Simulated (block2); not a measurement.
**InCl (SMILES [Cl][In]): DMRG/STO-3G**

Aim: the vertical ionisation energy of InCl at DMRG/STO-3G, from 2 runs. Input form: a Python script.

Program for the calculation: block2 0.5.4.

4 further runs of the same task are left out: 4 set aside as unsound or not needed. Runs told in other sessions of the task aren't counted.

## (1) The molecule

InCl has 2 atoms, charge 0, and is taken as a singlet. As SMILES, `[Cl][In]`. Geometry: relaxed at PBE0-D4/def2-TZVP.

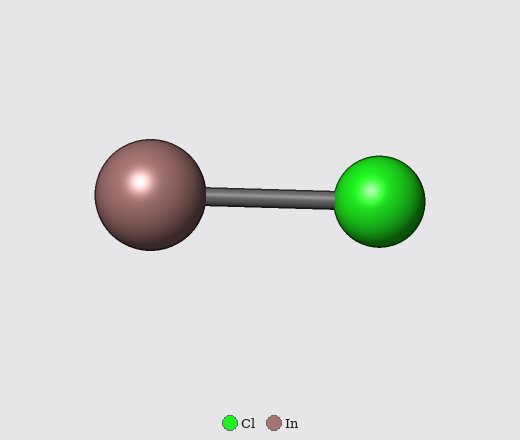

Viewed from a chosen angle; chlorine green, indium brown.

## (2) A single-point energy at DMRG/STO-3G

File block2_dmrg.py:

```python
import numpy as np
from pyscf import cc, dft, gto, mp, scf
from pyblock2._pyscf.ao2mo import integrals as itg
from pyblock2.driver.core import DMRGDriver, SymmetryTypes
from scipy.stats import linregress

mol = gto.M(atom="""
Cl     0.000000     0.000000    -0.013930
In     0.000000     0.000000     2.399590
""", basis="sto-3g", charge=0, verbose=3)
print("basis functions         : %d" % (mol.nao))
mf = scf.UHF(mol)
mf.conv_tol = 1e-10
mf.max_cycle = 200
mf.kernel()
if not mf.converged:
    mf = mf.newton().run(mf.mo_coeff, mf.mo_occ)
# follow internal instabilities down to a minimum
for _ in range(5):
    mo, _, ok, _ = mf.stability(return_status=True)
    if ok:
        break
    mf.kernel(mf.make_rdm1(mo, mf.mo_occ))
print("SCF energy              : %.10f" % (mf.e_tot))
print(f"<S^2> of the reference  : {mf.spin_square()[0]:.4f}")
# single-reference ladder for comparison
ref = mf
pt = mp.MP2(ref, frozen=23).run()
mycc = cc.CCSD(ref, frozen=23)
mycc.max_cycle = 150
mycc.kernel()
print("MP2 total energy        : %.10f" % (pt.e_tot))
if mycc.converged:
    print(f"E(CCSD)                 : {mycc.e_tot:.10f}")
    print(f"E(CCSD(T))              : {mycc.e_tot + mycc.ccsd_t():.10f}")
# a few density functionals on the same geometry and basis
ks = dft.UKS(mol, xc="camb3lyp").set(conv_tol=1e-9, verbose=3).run(mf.make_rdm1())
if ks.converged:
    print("E(CAM-B3LYP)            : %.8f" % (ks.e_tot))
ks = dft.UKS(mol, xc="pbe0").set(conv_tol=1e-9, verbose=3).run(mf.make_rdm1())
if ks.converged:
    print(f"E(PBE0)                 : {ks.e_tot:.8f}")
ks = dft.UKS(mol, xc="tpss").set(conv_tol=1e-9, verbose=3).run(mf.make_rdm1())
if ks.converged:
    print(f"E(TPSS)                 : {ks.e_tot:.8f}")
ncas, n_elec, spin, ecore, h1e, g2e, orb_sym = itg.get_uhf_integrals(mf, ncore=23, ncas=13, pg_symm=False, g2e_symm=8)
drv = DMRGDriver(scratch="./tmp", symm_type=SymmetryTypes.SZ, stack_mem=1500 << 20, n_threads=1)
drv.initialize_system(n_sites=ncas, n_elec=n_elec, spin=spin, orb_sym=orb_sym)
mpo = drv.get_qc_mpo(h1e=h1e, g2e=g2e, ecore=ecore, iprint=1)
mps = drv.get_random_mps(tag="GS", bond_dim=168, nroots=1)
bond_dims = [168] * 3 + [225] * 2
noises = [0.0001] * 3 + [1e-05] * 2 + [0]
thrds = [1e-09] * 5
e = drv.dmrg(mpo, mps, n_sweeps=11, tol=1e-06, bond_dims=bond_dims, noises=noises, thrds=thrds, iprint=1)
ms, dws, es = drv.get_dmrg_results()
print("DW                      : %.3e" % (dws[-1]))
print("total energy            : %.10f" % (e))
dm1 = drv.get_1pdm(mps)
print("occupation numbers      :", np.round(np.concatenate([np.linalg.eigvalsh(x)[::-1] for x in dm1]), 5).tolist())
print("orbital entropies       :", np.round(drv.get_orbital_entropies(mps, orb_type=1), 4).tolist())
print("largest bipartite entropy: %.4f" % (max(drv.get_bipartite_entanglement(mps))))
# reverse schedule: lower the bond dimension without noise and extrapolate in the discarded weight
mps = drv.adjust_mps(mps, dot=2)[0]
back = [135, 112, 90, 67]
drv.dmrg(mpo, mps, n_sweeps=4 * len(back), tol=0, bond_dims=[m for m in back for _ in range(4)], noises=[0] * (4 * len(back)), thrds=[1e-9] * (4 * len(back)), iprint=1)
ms, dws, es = drv.get_dmrg_results()
ms, dws, es = ms[3::4], dws[3::4], np.array(es)[3::4, 0]
fit = linregress(dws, es)
print("M values                :", np.round(ms, 1).tolist())
print("DW(M)                   :", np.round(dws, 12).tolist())
print("energies at each M      :", np.round(es, 9).tolist())
print("E(DW -> 0)              : %.8f" % (fit.intercept))
print("extrapolation error     : %.3e" % (abs(fit.intercept - es.min()) / 5))
```

Launch:

```bash
$ python block2_dmrg.py
```

Log:

```text
basis functions         : 36
converged SCF energy = -6137.51898393814  <S^2> = 1.4210855e-14  2S+1 = 1
<class 'pyscf.scf.uhf.UHF'> wavefunction is stable in the internal stability analysis
SCF energy              : -6137.5189839381
<S^2> of the reference  : 0.0000
E(UMP2) = -6137.54381507487  E_corr = -0.0248311367312789
E(SCS-UMP2) = -6137.54712259877  E_corr = -0.0281386606368673
E(UCCSD) = -6137.556958318361  E_corr = -0.03797438022275249
MP2 total energy        : -6137.5438150749
E(CCSD)                 : -6137.5569583184
UCCSD(T) correction = -0.000838121986533763
E(CCSD(T))              : -6137.5577964403
converged SCF energy = -6140.2405925362  <S^2> = 0  2S+1 = 1
E(CAM-B3LYP)            : -6140.24059254
converged SCF energy = -6139.67448482054  <S^2> = 7.1054274e-15  2S+1 = 1
E(PBE0)                 : -6139.67448482
converged SCF energy = -6139.82549313184  <S^2> = 7.1054274e-15  2S+1 = 1
E(TPSS)                 : -6139.82549313
integral symmetrize error =  0.0
integral cutoff error =  0.0
mpo terms =      45630

Build MPO | Nsites =    13 | Nterms =      45630 | Algorithm = FastBIP | Cutoff = 1.00e-20
 Site =     0 /    13 .. Mmpo =    26 DW = 0.00e+00 NNZ =       26 SPT = 0.0000 Tmvc = 0.002 T = 0.008
 Site =     1 /    13 .. Mmpo =    94 DW = 0.00e+00 NNZ =      551 SPT = 0.7745 Tmvc = 0.003 T = 0.011
 Site =     2 /    13 .. Mmpo =   138 DW = 0.00e+00 NNZ =     1211 SPT = 0.9066 Tmvc = 0.003 T = 0.013
 Site =     3 /    13 .. Mmpo =   198 DW = 0.00e+00 NNZ =     2143 SPT = 0.9216 Tmvc = 0.004 T = 0.016
 Site =     4 /    13 .. Mmpo =   274 DW = 0.00e+00 NNZ =     3179 SPT = 0.9414 Tmvc = 0.005 T = 0.018
 Site =     5 /    13 .. Mmpo =   366 DW = 0.00e+00 NNZ =     4215 SPT = 0.9580 Tmvc = 0.005 T = 0.021
 Site =     6 /    13 .. Mmpo =   366 DW = 0.00e+00 NNZ =    21117 SPT = 0.8424 Tmvc = 0.006 T = 0.038
 Site =     7 /    13 .. Mmpo =   274 DW = 0.00e+00 NNZ =     4215 SPT = 0.9580 Tmvc = 0.003 T = 0.013
 Site =     8 /    13 .. Mmpo =   198 DW = 0.00e+00 NNZ =     3179 SPT = 0.9414 Tmvc = 0.002 T = 0.010
 Site =     9 /    13 .. Mmpo =   138 DW = 0.00e+00 NNZ =     2143 SPT = 0.9216 Tmvc = 0.001 T = 0.007
 Site =    10 /    13 .. Mmpo =    94 DW = 0.00e+00 NNZ =     1215 SPT = 0.9063 Tmvc = 0.001 T = 0.005
 Site =    11 /    13 .. Mmpo =    26 DW = 0.00e+00 NNZ =      551 SPT = 0.7745 Tmvc = 0.000 T = 0.002
 Site =    12 /    13 .. Mmpo =     1 DW = 0.00e+00 NNZ =       26 SPT = 0.0000 Tmvc = 0.000 T = 0.000
Ttotal =      0.163 Tmvc-total = 0.035 MPO bond dimension =   366 MaxDW = 0.00e+00
NNZ =        43771 SIZE =       528560 SPT = 0.9172

Rank =     0 Ttotal =      0.165 MPO method = FastBipartite bond dimension =     366 NNZ =        43771 SIZE =       528560 SPT = 0.9172

Sweep =    0 | Direction =  forward | Bond dimension =  168 | Noise =  1.00e-04 | Dav threshold =  1.00e-09
Time elapsed =      8.958 | E =   -6137.5579442571 | DW = 1.93366e-07

Sweep =    1 | Direction = backward | Bond dimension =  168 | Noise =  1.00e-04 | Dav threshold =  1.00e-09
Time elapsed =     13.937 | E =   -6137.5579581380 | DE = -1.39e-05 | DW = 3.47303e-07

Sweep =    2 | Direction =  forward | Bond dimension =  168 | Noise =  1.00e-04 | Dav threshold =  1.00e-09
Time elapsed =     18.480 | E =   -6137.5579591195 | DE = -9.81e-07 | DW = 2.00769e-07

Sweep =    3 | Direction = backward | Bond dimension =  225 | Noise =  1.00e-05 | Dav threshold =  1.00e-09
Time elapsed =     25.028 | E =   -6137.5579596648 | DE = -5.45e-07 | DW = 3.88362e-08

Sweep =    4 | Direction =  forward | Bond dimension =  225 | Noise =  1.00e-05 | Dav threshold =  1.00e-09
Time elapsed =     32.043 | E =   -6137.5579597413 | DE = -7.65e-08 | DW = 1.73979e-08

Sweep =    5 | Direction = backward | Bond dimension =  225 | Noise =  0.00e+00 | Dav threshold =  1.00e-07
Time elapsed =     37.731 | E =   -6137.5579597139 | DE = 2.74e-08 | DW = 6.91070e-18

DW                      : 6.911e-18
total energy            : -6137.5579597139
occupation numbers      : [0.99994, 0.9999, 0.9999, 0.99989, 0.99984, 0.99984, 0.99784, 0.99784, 0.99406, 0.94619, 0.02693, 0.02693, 0.01091, 0.99994, 0.9999, 0.9999, 0.99989, 0.99984, 0.99984, 0.99784, 0.99784, 0.99406, 0.94619, 0.02693, 0.02693, 0.01091]
orbital entropies       : [0.0071, 0.003, 0.003, 0.002, 0.002, 0.0055, 0.1207, 0.0336, 0.0336, 0.2654, 0.2261, 0.2261, 0.0931]
largest bipartite entropy: 0.3195

Sweep =    0 | Direction =  forward | Bond dimension =  135 | Noise =  0.00e+00 | Dav threshold =  1.00e-09
Time elapsed =      4.776 | E =   -6137.5579597167 | DW = 5.73104e-07

Sweep =    1 | Direction = backward | Bond dimension =  135 | Noise =  0.00e+00 | Dav threshold =  1.00e-09
Time elapsed =      7.946 | E =   -6137.5579583821 | DE = 1.33e-06 | DW = 4.12862e-07

Sweep =    2 | Direction =  forward | Bond dimension =  135 | Noise =  0.00e+00 | Dav threshold =  1.00e-09
Time elapsed =     11.186 | E =   -6137.5579583932 | DE = -1.11e-08 | DW = 3.86940e-07

Sweep =    3 | Direction = backward | Bond dimension =  135 | Noise =  0.00e+00 | Dav threshold =  1.00e-09
Time elapsed =     14.332 | E =   -6137.5579583928 | DE = 4.12e-10 | DW = 3.86301e-07

Sweep =    4 | Direction =  forward | Bond dimension =  112 | Noise =  0.00e+00 | Dav threshold =  1.00e-09
Time elapsed =     17.178 | E =   -6137.5579577367 | DE = 6.56e-07 | DW = 2.53702e-06

Sweep =    5 | Direction = backward | Bond dimension =  112 | Noise =  0.00e+00 | Dav threshold =  1.00e-09
Time elapsed =     19.632 | E =   -6137.5579555525 | DE = 2.18e-06 | DW = 2.53407e-06

Sweep =    6 | Direction =  forward | Bond dimension =  112 | Noise =  0.00e+00 | Dav threshold =  1.00e-09
Time elapsed =     22.023 | E =   -6137.5579554792 | DE = 7.34e-08 | DW = 2.22398e-06

Sweep =    7 | Direction = backward | Bond dimension =  112 | Noise =  0.00e+00 | Dav threshold =  1.00e-09
Time elapsed =     24.404 | E =   -6137.5579554791 | DE = 1.67e-11 | DW = 2.22427e-06

Sweep =    8 | Direction =  forward | Bond dimension =   90 | Noise =  0.00e+00 | Dav threshold =  1.00e-09
Time elapsed =     26.508 | E =   -6137.5579519085 | DE = 3.57e-06 | DW = 6.11960e-06

Sweep =    9 | Direction = backward | Bond dimension =   90 | Noise =  0.00e+00 | Dav threshold =  1.00e-09
Time elapsed =     28.348 | E =   -6137.5579505344 | DE = 1.37e-06 | DW = 6.11982e-06

Sweep =   10 | Direction =  forward | Bond dimension =   90 | Noise =  0.00e+00 | Dav threshold =  1.00e-09
Time elapsed =     30.131 | E =   -6137.5579478993 | DE = 2.64e-06 | DW = 2.90773e-06

Sweep =   11 | Direction = backward | Bond dimension =   90 | Noise =  0.00e+00 | Dav threshold =  1.00e-09
Time elapsed =     31.917 | E =   -6137.5579478993 | DE = 4.02e-11 | DW = 2.90818e-06

Sweep =   12 | Direction =  forward | Bond dimension =   67 | Noise =  0.00e+00 | Dav threshold =  1.00e-09
Time elapsed =     33.382 | E =   -6137.5579432522 | DE = 4.65e-06 | DW = 2.12995e-05

Sweep =   13 | Direction = backward | Bond dimension =   67 | Noise =  0.00e+00 | Dav threshold =  1.00e-09
Time elapsed =     34.611 | E =   -6137.5579422141 | DE = 1.04e-06 | DW = 2.12673e-05

Sweep =   14 | Direction =  forward | Bond dimension =   67 | Noise =  0.00e+00 | Dav threshold =  1.00e-09
Time elapsed =     35.798 | E =   -6137.5579314155 | DE = 1.08e-05 | DW = 1.32261e-05

Sweep =   15 | Direction = backward | Bond dimension =   67 | Noise =  0.00e+00 | Dav threshold =  1.00e-09
Time elapsed =     36.968 | E =   -6137.5579314155 | DE = 1.83e-11 | DW = 1.32247e-05

M values                : [135, 112, 90, 67]
DW(M)                   : [3.86301e-07, 2.224268e-06, 2.908175e-06, 1.3224741e-05]
energies at each M      : [-6137.557958393, -6137.557955479, -6137.557947899, -6137.557931415]
E(DW -> 0)              : -6137.55795782
extrapolation error     : 1.142e-07
```

Wall time 90 s (1 thread of Arm Neoverse V1, shared host); peak memory 0.55 GiB.

(Continued in part 2 of 2.)
